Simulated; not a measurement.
# C₃H₅ClO: molecular dynamics (part 1 of 3)

The run: molecular dynamics of C₃H₅ClO. Method and program: RKS PBE-D4/STO-3G.

It belongs to a series of runs on one base structure; here: dynamics from the highest image of the converged band. Figures and captions count atoms from 1; the log counts them from 0 in places.

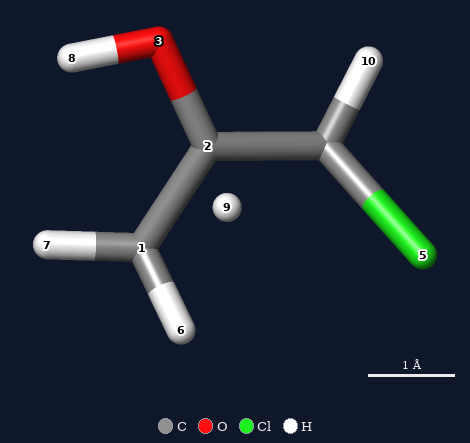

*The input geometry (stick view, seen at a tilt; atoms are numbered from 1 in the order of the input).*

Bond lengths as drawn: C–C 1.47 to 1.52 Å, C–Cl 1.85 Å, C–H 1.10 to 1.11 Å, C–O 1.38 Å and H–O 1.04 Å.

**Input file**
```yaml
crystal:
  periodic: [false, false, false]
  atoms:
    - { symbol: C, position_ang: [-0.459102, -0.157649, 1.122894] }
    - { symbol: C, position_ang: [0.164841, -0.358228, -0.197541] }
    - { symbol: O, position_ang: [1.221435, -1.214924, -0.415973] }
    - { symbol: C, position_ang: [0.166685, 0.936819, -0.986523] }
    - { symbol: Cl, position_ang: [-1.519065, 1.37676, -1.61547] }
    - { symbol: H, position_ang: [-1.517508, 0.145395, 1.070465] }
    - { symbol: H, position_ang: [-0.23281, -0.891802, 1.91309] }
    - { symbol: H, position_ang: [1.23876, -1.828571, 0.424922] }
    - { symbol: H, position_ang: [0.153536, 1.017998, 0.537517] }
    - { symbol: H, position_ang: [0.866227, 0.9231, -1.850283] }
basis:
  gaussian: { orbitals: STO-3G }
hamiltonian:
  xc: pbe
  dispersion: d4
md:
  timestep: 0.5
  n_steps: 200
  ensemble: nve
  temperature: 100.0
  initial_velocities: maxwell_boltzmann
  seed: 9754
```

Hardware: 1 thread of Intel Xeon @ 2.50GHz (Skylake/Cascade Lake), 32 GiB of memory available, shared host.

Run as:
```bash
dft run input.yaml --threads 1 --pin off --max-ram 2048MiB --backend cpu --events-out ev --progress --plain --runs-dir out
```

**Output**
```
Engine: dft, x86_64-unknown-linux-gnu
Functional definition: PBE
  parameter kappa = 0.804
  parameter beta = 0.06672455060314922
  exchange = pbe_x(kappa = kappa, mu = beta*pi^2/3)
  correlation = pbe_c(beta = beta)
497 factors; integrals over basis functions are off by at most 1.2e-5 eV
mean field evaluation 1: about -17539.8371 eV, gradient 2.1e1 eV
mean field evaluation 2: about -17520.2695 eV, gradient 6.0e1 eV
mean field evaluation 4: about -17541.2838 eV, gradient 8.4e0 eV
mean field evaluation 8: about -17541.5056 eV, gradient 1.7e-1 eV
mean field evaluation 16: about -17541.3774 eV, gradient 3.1e-5 eV
mean field -17541.37743509 eV, -644.6337307670 hartree, gradient 3.1e-5 eV, S^2 0.000000; 1 other end points of the search recorded, 0 dependent functions left out
the calculation of the forces begins
reference -17541.37745709 eV, -644.6337315754 hartree; 24, 24 occupied and 10, 10 virtual orbitals, 497 factors
md step     0: t =     0.00 fs  T =   100.0 K  F+E_penalty+E_count = -17541.58539716 eV  E_kin = 0.103408 eV  conserved = -17541.48198916 eV  (42 SCF iters)
these checks for a lower state are left out or cut short: starts, cluster_reference, orbital_swaps, neighbouring_geometries, increment
497 factors; integrals over basis functions are off by at most 1.2e-5 eV
mean field -17541.37592621 eV, -644.6336753167 hartree, gradient 2.4e-5 eV, S^2 0.000000; 0 other end points of the search recorded, 0 dependent functions left out
the calculation of the forces begins
reference -17541.37594818 eV, -644.6336761239 hartree; 24, 24 occupied and 10, 10 virtual orbitals, 497 factors
md step     1: t =     0.50 fs  T =    99.1 K  F+E_penalty+E_count = -17541.58440463 eV  E_kin = 0.102490 eV  conserved = -17541.48191508 eV  (24 SCF iters)
[... from here on the SCF iterations and repeated set-up lines of each step are left out, up to the last step ...]
md step     2: t =     1.00 fs  T =    96.7 K  F+E_penalty+E_count = -17541.58172384 eV  E_kin = 0.099980 eV  conserved = -17541.48174368 eV  (24 SCF iters)
md step     3: t =     1.50 fs  T =    95.3 K  F+E_penalty+E_count = -17541.58001583 eV  E_kin = 0.098563 eV  conserved = -17541.48145297 eV  (33 SCF iters)
md step     4: t =     2.00 fs  T =    99.5 K  F+E_penalty+E_count = -17541.58387350 eV  E_kin = 0.102874 eV  conserved = -17541.48099946 eV  (29 SCF iters)
md step     5: t =     2.50 fs  T =   116.2 K  F+E_penalty+E_count = -17541.60054914 eV  E_kin = 0.120207 eV  conserved = -17541.48034217 eV  (28 SCF iters)
md step     6: t =     3.00 fs  T =   155.9 K  F+E_penalty+E_count = -17541.64073804 eV  E_kin = 0.161223 eV  conserved = -17541.47951494 eV  (29 SCF iters)
md step     7: t =     3.50 fs  T =   231.9 K  F+E_penalty+E_count = -17541.71843092 eV  E_kin = 0.239774 eV  conserved = -17541.47865704 eV  (29 SCF iters)
md step     8: t =     4.00 fs  T =   359.1 K  F+E_penalty+E_count = -17541.84923454 eV  E_kin = 0.371327 eV  conserved = -17541.47790786 eV  (29 SCF iters)
md step     9: t =     4.50 fs  T =   552.0 K  F+E_penalty+E_count = -17542.04811128 eV  E_kin = 0.570775 eV  conserved = -17541.47733601 eV  (28 SCF iters, 3 dispersion substeps)
md step    10: t =     5.00 fs  T =   822.4 K  F+E_penalty+E_count = -17542.32753927 eV  E_kin = 0.850396 eV  conserved = -17541.47714376 eV  (28 SCF iters, 3 dispersion substeps)
md step    11: t =     5.50 fs  T =  1177.6 K  F+E_penalty+E_count = -17542.69549963 eV  E_kin = 1.217724 eV  conserved = -17541.47777537 eV  (28 SCF iters, 3 dispersion substeps)
md step    12: t =     6.00 fs  T =  1613.8 K  F+E_penalty+E_count = -17543.14901215 eV  E_kin = 1.668762 eV  conserved = -17541.48024982 eV  (28 SCF iters, 3 dispersion substeps)
md step    13: t =     6.50 fs  T =  2099.5 K  F+E_penalty+E_count = -17543.65656812 eV  E_kin = 2.171026 eV  conserved = -17541.48554240 eV  (28 SCF iters, 3 dispersion substeps)
md step    14: t =     7.00 fs  T =  2567.6 K  F+E_penalty+E_count = -17544.14812742 eV  E_kin = 2.655063 eV  conserved = -17541.49306443 eV  (28 SCF iters, 3 dispersion substeps)
md step    15: t =     7.50 fs  T =  2929.3 K  F+E_penalty+E_count = -17544.52752722 eV  E_kin = 3.029117 eV  conserved = -17541.49840992 eV  (27 SCF iters, 3 dispersion substeps)
md step    16: t =     8.00 fs  T =  3132.3 K  F+E_penalty+E_count = -17544.73355630 eV  E_kin = 3.239036 eV  conserved = -17541.49451984 eV  (27 SCF iters, 3 dispersion substeps)
md step    17: t =     8.50 fs  T =  3233.3 K  F+E_penalty+E_count = -17544.82615928 eV  E_kin = 3.343522 eV  conserved = -17541.48263715 eV  (27 SCF iters, 3 dispersion substeps)
md step    18: t =     9.00 fs  T =  3360.8 K  F+E_penalty+E_count = -17544.95510721 eV  E_kin = 3.475375 eV  conserved = -17541.47973206 eV  (26 SCF iters, 3 dispersion substeps)
md step    19: t =     9.50 fs  T =  3541.5 K  F+E_penalty+E_count = -17545.15381107 eV  E_kin = 3.662149 eV  conserved = -17541.49166251 eV  (26 SCF iters, 3 dispersion substeps)
md step    20: t =    10.00 fs  T =  3648.3 K  F+E_penalty+E_count = -17545.27390852 eV  E_kin = 3.772586 eV  conserved = -17541.50132244 eV  (28 SCF iters, 3 dispersion substeps)
md step    21: t =    10.50 fs  T =  3563.6 K  F+E_penalty+E_count = -17545.18502711 eV  E_kin = 3.685045 eV  conserved = -17541.49998243 eV  (28 SCF iters, 3 dispersion substeps)
md step    22: t =    11.00 fs  T =  3289.7 K  F+E_penalty+E_count = -17544.89489722 eV  E_kin = 3.401822 eV  conserved = -17541.49307527 eV  (28 SCF iters, 3 dispersion substeps)
md step    23: t =    11.50 fs  T =  2906.1 K  F+E_penalty+E_count = -17544.49170225 eV  E_kin = 3.005188 eV  conserved = -17541.48651416 eV  (27 SCF iters, 3 dispersion substeps)
md step    24: t =    12.00 fs  T =  2498.6 K  F+E_penalty+E_count = -17544.06610113 eV  E_kin = 2.583787 eV  conserved = -17541.48231415 eV  (28 SCF iters, 3 dispersion substeps)
md step    25: t =    12.50 fs  T =  2124.4 K  F+E_penalty+E_count = -17543.67712065 eV  E_kin = 2.196790 eV  conserved = -17541.48033082 eV  (29 SCF iters, 3 dispersion substeps)
md step    26: t =    13.00 fs  T =  1806.1 K  F+E_penalty+E_count = -17543.34704958 eV  E_kin = 1.867652 eV  conserved = -17541.47939768 eV  (29 SCF iters, 3 dispersion substeps)
md step    27: t =    13.50 fs  T =  1556.5 K  F+E_penalty+E_count = -17543.08866909 eV  E_kin = 1.609534 eV  conserved = -17541.47913520 eV  (29 SCF iters, 3 dispersion substeps)
md step    28: t =    14.00 fs  T =  1381.6 K  F+E_penalty+E_count = -17542.90789467 eV  E_kin = 1.428694 eV  conserved = -17541.47920034 eV  (29 SCF iters, 3 dispersion substeps)
md step    29: t =    14.50 fs  T =  1281.1 K  F+E_penalty+E_count = -17542.80410106 eV  E_kin = 1.324745 eV  conserved = -17541.47935611 eV  (25 SCF iters, 3 dispersion substeps)
md step    30: t =    15.00 fs  T =  1252.7 K  F+E_penalty+E_count = -17542.77493034 eV  E_kin = 1.295418 eV  conserved = -17541.47951230 eV  (27 SCF iters, 3 dispersion substeps)
md step    31: t =    15.50 fs  T =  1294.3 K  F+E_penalty+E_count = -17542.81800083 eV  E_kin = 1.338363 eV  conserved = -17541.47963821 eV  (29 SCF iters, 3 dispersion substeps)
md step    32: t =    16.00 fs  T =  1403.8 K  F+E_penalty+E_count = -17542.93142381 eV  E_kin = 1.451686 eV  conserved = -17541.47973817 eV  (29 SCF iters, 3 dispersion substeps)
md step    33: t =    16.50 fs  T =  1580.0 K  F+E_penalty+E_count = -17543.11373950 eV  E_kin = 1.633874 eV  conserved = -17541.47986583 eV  (29 SCF iters, 3 dispersion substeps)
md step    34: t =    17.00 fs  T =  1820.8 K  F+E_penalty+E_count = -17543.36300939 eV  E_kin = 1.882828 eV  conserved = -17541.48018165 eV  (28 SCF iters, 3 dispersion substeps)
md step    35: t =    17.50 fs  T =  2120.1 K  F+E_penalty+E_count = -17543.67345716 eV  E_kin = 2.192369 eV  conserved = -17541.48108772 eV  (28 SCF iters, 3 dispersion substeps)
md step    36: t =    18.00 fs  T =  2462.5 K  F+E_penalty+E_count = -17544.02960686 eV  E_kin = 2.546435 eV  conserved = -17541.48317156 eV  (28 SCF iters, 3 dispersion substeps)
md step    37: t =    18.50 fs  T =  2823.8 K  F+E_penalty+E_count = -17544.40771270 eV  E_kin = 2.920024 eV  conserved = -17541.48768913 eV  (28 SCF iters, 3 dispersion substeps)
md step    38: t =    19.00 fs  T =  3143.4 K  F+E_penalty+E_count = -17544.74722852 eV  E_kin = 3.250502 eV  conserved = -17541.49672609 eV  (27 SCF iters, 3 dispersion substeps)
md step    39: t =    19.50 fs  T =  3300.8 K  F+E_penalty+E_count = -17544.92404984 eV  E_kin = 3.413260 eV  conserved = -17541.51078983 eV  (27 SCF iters, 3 dispersion substeps)
md step    40: t =    20.00 fs  T =  3134.5 K  F+E_penalty+E_count = -17544.76445218 eV  E_kin = 3.241284 eV  conserved = -17541.52316769 eV  (27 SCF iters, 3 dispersion substeps)
md step    41: t =    20.50 fs  T =  2569.4 K  F+E_penalty+E_count = -17544.16798723 eV  E_kin = 2.656937 eV  conserved = -17541.51105036 eV  (27 SCF iters, 3 dispersion substeps)
md step    42: t =    21.00 fs  T =  1894.4 K  F+E_penalty+E_count = -17543.42153942 eV  E_kin = 1.958911 eV  conserved = -17541.46262837 eV  (27 SCF iters, 3 dispersion substeps)
md step    43: t =    21.50 fs  T =  1734.9 K  F+E_penalty+E_count = -17543.23967937 eV  E_kin = 1.793983 eV  conserved = -17541.44569591 eV  (27 SCF iters, 3 dispersion substeps)
md step    44: t =    22.00 fs  T =  2273.3 K  F+E_penalty+E_count = -17543.84414068 eV  E_kin = 2.350769 eV  conserved = -17541.49337162 eV  (28 SCF iters, 3 dispersion substeps)
md step    45: t =    22.50 fs  T =  2952.4 K  F+E_penalty+E_count = -17544.57804218 eV  E_kin = 3.053032 eV  conserved = -17541.52501007 eV  (27 SCF iters, 3 dispersion substeps)
md step    46: t =    23.00 fs  T =  3271.1 K  F+E_penalty+E_count = -17544.90218053 eV  E_kin = 3.382578 eV  conserved = -17541.51960211 eV  (27 SCF iters, 3 dispersion substeps)
md step    47: t =    23.50 fs  T =  3182.2 K  F+E_penalty+E_count = -17544.79421168 eV  E_kin = 3.290677 eV  conserved = -17541.50353452 eV  (28 SCF iters, 3 dispersion substeps)
md step    48: t =    24.00 fs  T =  2852.0 K  F+E_penalty+E_count = -17544.43996459 eV  E_kin = 2.949157 eV  conserved = -17541.49080774 eV  (26 SCF iters, 3 dispersion substeps)
md step    49: t =    24.50 fs  T =  2445.1 K  F+E_penalty+E_count = -17544.01182397 eV  E_kin = 2.528390 eV  conserved = -17541.48343400 eV  (28 SCF iters, 3 dispersion substeps)
md step    50: t =    25.00 fs  T =  2064.0 K  F+E_penalty+E_count = -17543.61419310 eV  E_kin = 2.134304 eV  conserved = -17541.47988889 eV  (27 SCF iters, 3 dispersion substeps)
md step    51: t =    25.50 fs  T =  1752.4 K  F+E_penalty+E_count = -17543.29069979 eV  E_kin = 1.812095 eV  conserved = -17541.47860471 eV  (28 SCF iters, 3 dispersion substeps)
md step    52: t =    26.00 fs  T =  1530.3 K  F+E_penalty+E_count = -17543.06125116 eV  E_kin = 1.582468 eV  conserved = -17541.47878358 eV  (29 SCF iters, 3 dispersion substeps)
md step    53: t =    26.50 fs  T =  1397.9 K  F+E_penalty+E_count = -17542.92506300 eV  E_kin = 1.445503 eV  conserved = -17541.47955994 eV  (29 SCF iters, 3 dispersion substeps)
md step    54: t =    27.00 fs  T =  1344.2 K  F+E_penalty+E_count = -17542.87031200 eV  E_kin = 1.390004 eV  conserved = -17541.48030821 eV  (29 SCF iters, 3 dispersion substeps)
md step    55: t =    27.50 fs  T =  1358.2 K  F+E_penalty+E_count = -17542.88521578 eV  E_kin = 1.404522 eV  conserved = -17541.48069403 eV  (29 SCF iters, 3 dispersion substeps)
md step    56: t =    28.00 fs  T =  1433.9 K  F+E_penalty+E_count = -17542.96347068 eV  E_kin = 1.482803 eV  conserved = -17541.48066729 eV  (29 SCF iters, 3 dispersion substeps)
md step    57: t =    28.50 fs  T =  1571.3 K  F+E_penalty+E_count = -17543.10520970 eV  E_kin = 1.624811 eV  conserved = -17541.48039851 eV  (29 SCF iters, 3 dispersion substeps)
md step    58: t =    29.00 fs  T =  1773.7 K  F+E_penalty+E_count = -17543.31442302 eV  E_kin = 1.834190 eV  conserved = -17541.48023334 eV  (29 SCF iters, 3 dispersion substeps)
md step    59: t =    29.50 fs  T =  2042.6 K  F+E_penalty+E_count = -17543.59295810 eV  E_kin = 2.112213 eV  conserved = -17541.48074523 eV  (29 SCF iters, 3 dispersion substeps)
md step    60: t =    30.00 fs  T =  2367.5 K  F+E_penalty+E_count = -17543.93087978 eV  E_kin = 2.448183 eV  conserved = -17541.48269674 eV  (30 SCF iters, 3 dispersion substeps)
md step    61: t =    30.50 fs  T =  2724.9 K  F+E_penalty+E_count = -17544.30508094 eV  E_kin = 2.817737 eV  conserved = -17541.48734414 eV  (30 SCF iters, 3 dispersion substeps)
md step    62: t =    31.00 fs  T =  3052.9 K  F+E_penalty+E_count = -17544.65368819 eV  E_kin = 3.156926 eV  conserved = -17541.49676196 eV  (28 SCF iters, 3 dispersion substeps)
md step    63: t =    31.50 fs  T =  3225.1 K  F+E_penalty+E_count = -17544.84664352 eV  E_kin = 3.334965 eV  conserved = -17541.51167820 eV  (28 SCF iters, 3 dispersion substeps)
md step    64: t =    32.00 fs  T =  3065.4 K  F+E_penalty+E_count = -17544.69573480 eV  E_kin = 3.169857 eV  conserved = -17541.52587806 eV  (28 SCF iters, 3 dispersion substeps)
md step    65: t =    32.50 fs  T =  2473.3 K  F+E_penalty+E_count = -17544.07412244 eV  E_kin = 2.557594 eV  conserved = -17541.51652877 eV  (29 SCF iters, 3 dispersion substeps)
md step    66: t =    33.00 fs  T =  1714.1 K  F+E_penalty+E_count = -17543.23992852 eV  E_kin = 1.772551 eV  conserved = -17541.46737735 eV  (29 SCF iters, 3 dispersion substeps)
md step    67: t =    33.50 fs  T =  1442.8 K  F+E_penalty+E_count = -17542.93648513 eV  E_kin = 1.491947 eV  conserved = -17541.44453843 eV  (25 SCF iters, 3 dispersion substeps)
md step    68: t =    34.00 fs  T =  1913.5 K  F+E_penalty+E_count = -17543.46979271 eV  E_kin = 1.978721 eV  conserved = -17541.49107149 eV  (29 SCF iters, 3 dispersion substeps)
md step    69: t =    34.50 fs  T =  2587.2 K  F+E_penalty+E_count = -17544.19969702 eV  E_kin = 2.675420 eV  conserved = -17541.52427702 eV  (28 SCF iters, 3 dispersion substeps)
md step    70: t =    35.00 fs  T =  2937.4 K  F+E_penalty+E_count = -17544.55646499 eV  E_kin = 3.037526 eV  conserved = -17541.51893851 eV  (29 SCF iters, 3 dispersion substeps)
md step    71: t =    35.50 fs  T =  2902.2 K  F+E_penalty+E_count = -17544.50414128 eV  E_kin = 3.001153 eV  conserved = -17541.50298846 eV  (29 SCF iters, 3 dispersion substeps)
md step    72: t =    36.00 fs  T =  2638.4 K  F+E_penalty+E_count = -17544.21953488 eV  E_kin = 2.728277 eV  conserved = -17541.49125793 eV  (29 SCF iters, 3 dispersion substeps)
md step    73: t =    36.50 fs  T =  2292.9 K  F+E_penalty+E_count = -17543.85636399 eV  E_kin = 2.371083 eV  conserved = -17541.48528119 eV  (29 SCF iters, 3 dispersion substeps)
md step    74: t =    37.00 fs  T =  1946.2 K  F+E_penalty+E_count = -17543.49554240 eV  E_kin = 2.012573 eV  conserved = -17541.48296955 eV  (29 SCF iters, 3 dispersion substeps)
md step    75: t =    37.50 fs  T =  1624.7 K  F+E_penalty+E_count = -17543.16187356 eV  E_kin = 1.680078 eV  conserved = -17541.48179543 eV  (28 SCF iters, 3 dispersion substeps)
md step    76: t =    38.00 fs  T =  1344.8 K  F+E_penalty+E_count = -17542.87175825 eV  E_kin = 1.390658 eV  conserved = -17541.48110039 eV  (29 SCF iters, 3 dispersion substeps)
md step    77: t =    38.50 fs  T =  1118.5 K  F+E_penalty+E_count = -17542.63704769 eV  E_kin = 1.156599 eV  conserved = -17541.48044916 eV  (29 SCF iters, 3 dispersion substeps)
md step    78: t =    39.00 fs  T =   955.3 K  F+E_penalty+E_count = -17542.46758489 eV  E_kin = 0.987814 eV  conserved = -17541.47977122 eV  (30 SCF iters, 3 dispersion substeps)
md step    79: t =    39.50 fs  T =   865.3 K  F+E_penalty+E_count = -17542.37389600 eV  E_kin = 0.894766 eV  conserved = -17541.47912978 eV  (30 SCF iters, 3 dispersion substeps)
md step    80: t =    40.00 fs  T =   858.4 K  F+E_penalty+E_count = -17542.36625282 eV  E_kin = 0.887654 eV  conserved = -17541.47859904 eV  (29 SCF iters, 3 dispersion substeps)
md step    81: t =    40.50 fs  T =   943.0 K  F+E_penalty+E_count = -17542.45334925 eV  E_kin = 0.975102 eV  conserved = -17541.47824775 eV  (30 SCF iters, 3 dispersion substeps)
md step    82: t =    41.00 fs  T =  1124.6 K  F+E_penalty+E_count = -17542.64106368 eV  E_kin = 1.162886 eV  conserved = -17541.47817777 eV  (29 SCF iters, 3 dispersion substeps)
md step    83: t =    41.50 fs  T =  1404.3 K  F+E_penalty+E_count = -17542.93077760 eV  E_kin = 1.452181 eV  conserved = -17541.47859631 eV  (29 SCF iters, 3 dispersion substeps)
md step    84: t =    42.00 fs  T =  1774.9 K  F+E_penalty+E_count = -17543.31545089 eV  E_kin = 1.835425 eV  conserved = -17541.48002629 eV  (29 SCF iters, 3 dispersion substeps)
md step    85: t =    42.50 fs  T =  2212.1 K  F+E_penalty+E_count = -17543.77057207 eV  E_kin = 2.287529 eV  conserved = -17541.48304313 eV  (24 SCF iters, 3 dispersion substeps)
md step    86: t =    43.00 fs  T =  2675.5 K  F+E_penalty+E_count = -17544.25621960 eV  E_kin = 2.766720 eV  conserved = -17541.48949928 eV  (29 SCF iters, 3 dispersion substeps)
md step    87: t =    43.50 fs  T =  3078.4 K  F+E_penalty+E_count = -17544.68519013 eV  E_kin = 3.183277 eV  conserved = -17541.50191336 eV  (29 SCF iters, 3 dispersion substeps)
md step    88: t =    44.00 fs  T =  3253.5 K  F+E_penalty+E_count = -17544.88534056 eV  E_kin = 3.364430 eV  conserved = -17541.52091061 eV  (29 SCF iters, 3 dispersion substeps)
md step    89: t =    44.50 fs  T =  2984.4 K  F+E_penalty+E_count = -17544.62247542 eV  E_kin = 3.086119 eV  conserved = -17541.53635641 eV  (27 SCF iters, 3 dispersion substeps)
md step    90: t =    45.00 fs  T =  2198.5 K  F+E_penalty+E_count = -17543.78739273 eV  E_kin = 2.273376 eV  conserved = -17541.51401664 eV  (29 SCF iters, 3 dispersion substeps)
md step    91: t =    45.50 fs  T =  1361.3 K  F+E_penalty+E_count = -17542.85469315 eV  E_kin = 1.407671 eV  conserved = -17541.44702212 eV  (29 SCF iters, 3 dispersion substeps)
md step    92: t =    46.00 fs  T =  1294.2 K  F+E_penalty+E_count = -17542.78330774 eV  E_kin = 1.338299 eV  conserved = -17541.44500834 eV  (28 SCF iters, 3 dispersion substeps)
md step    93: t =    46.50 fs  T =  2023.1 K  F+E_penalty+E_count = -17543.60222630 eV  E_kin = 2.092052 eV  conserved = -17541.51017468 eV  (28 SCF iters, 3 dispersion substeps)
md step    94: t =    47.00 fs  T =  2755.2 K  F+E_penalty+E_count = -17544.38179912 eV  E_kin = 2.849135 eV  conserved = -17541.53266374 eV  (28 SCF iters, 3 dispersion substeps)
md step    95: t =    47.50 fs  T =  3025.3 K  F+E_penalty+E_count = -17544.64614942 eV  E_kin = 3.128421 eV  conserved = -17541.51772873 eV  (27 SCF iters, 3 dispersion substeps)
md step    96: t =    48.00 fs  T =  2898.0 K  F+E_penalty+E_count = -17544.49636063 eV  E_kin = 2.996721 eV  conserved = -17541.49963940 eV  (28 SCF iters, 3 dispersion substeps)
md step    97: t =    48.50 fs  T =  2576.7 K  F+E_penalty+E_count = -17544.15298573 eV  E_kin = 2.664505 eV  conserved = -17541.48848063 eV  (29 SCF iters, 3 dispersion substeps)
md step    98: t =    49.00 fs  T =  2210.9 K  F+E_penalty+E_count = -17543.76947024 eV  E_kin = 2.286269 eV  conserved = -17541.48320119 eV  (29 SCF iters, 3 dispersion substeps)
md step    99: t =    49.50 fs  T =  1874.2 K  F+E_penalty+E_count = -17543.41913472 eV  E_kin = 1.938042 eV  conserved = -17541.48109254 eV  (29 SCF iters, 3 dispersion substeps)
md step   100: t =    50.00 fs  T =  1591.6 K  F+E_penalty+E_count = -17543.12582761 eV  E_kin = 1.645802 eV  conserved = -17541.48002524 eV  (29 SCF iters, 3 dispersion substeps)
md step   101: t =    50.50 fs  T =  1380.2 K  F+E_penalty+E_count = -17542.90677635 eV  E_kin = 1.427255 eV  conserved = -17541.47952102 eV  (29 SCF iters, 3 dispersion substeps)
```

Time and hardware: the PBE-D4/STO-3G dynamics run behind this (10 atoms in its input) took 11 min (wall time) on one thread of Intel Xeon Platinum 8259CL (Skylake/Cascade Lake). The machine was shared with other jobs. The program was a development build.
